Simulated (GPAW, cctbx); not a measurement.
# Where the spherical-atom model fails for VO₂

VO₂ (space group P4₂/mnm, No. 136); a = 4.602 Å and c = 2.851 Å. X-ray intensities were simulated from a density by PBE in GPAW (a 550 eV cutoff and 4 × 4 × 7 k-points), with known thermal motion and noise (60,000 counts for the strongest reflection, and 0.5 % on top), and then refined in cctbx with spherical atoms, as is usual. The goodness of fit tells how far the misfit exceeds the noise, for three ranges of the data; d is the spacing of the reflecting planes.

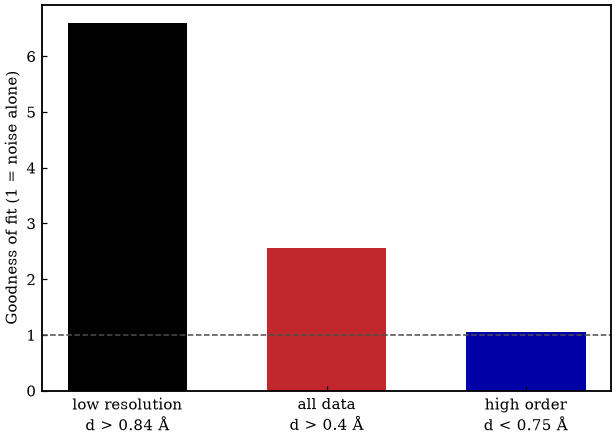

With the low-resolution data alone the goodness of fit is 6.6, with the high-order data 1.1. Electrons moved by bonding scatter mostly to low angles, and spherical atoms can't follow them there. In all three fits the displacement parameters stay within 5 % or three standard uncertainties of the true ones.

| data | unique reflections | goodness of fit | R1 (%) |
| --- | --- | --- | --- |
| low resolution | 39 | 6.60 | 0.83 |
| all data | 297 | 2.55 | 0.65 |
| high order | 244 | 1.06 | 0.54 |

Run times and hardware (VO2), on shared hosts:

| program | run | level | atoms | k-mesh | cutoff | hardware | runs | wall time |
| --- | --- | --- | --- | --- | --- | --- | --- | --- |
| GPAW | SCF and density | PBE, spin-polarised | 6 | 7×4×4 | 550 eV | 4 MPI ranks of Arm Neoverse V2 | 1 | 21 s |
| cctbx | simulated reflections | – | – | – | – | 1 thread of Arm Neoverse V2 | 1 | 0.26 s |
| cctbx | refinement | – | – | – | – | 1 thread of Arm Neoverse V2 | 3 | 0.27 to 0.42 s each |

Each time is that of one step. Some steps read the files of earlier runs, which need not all be listed here.
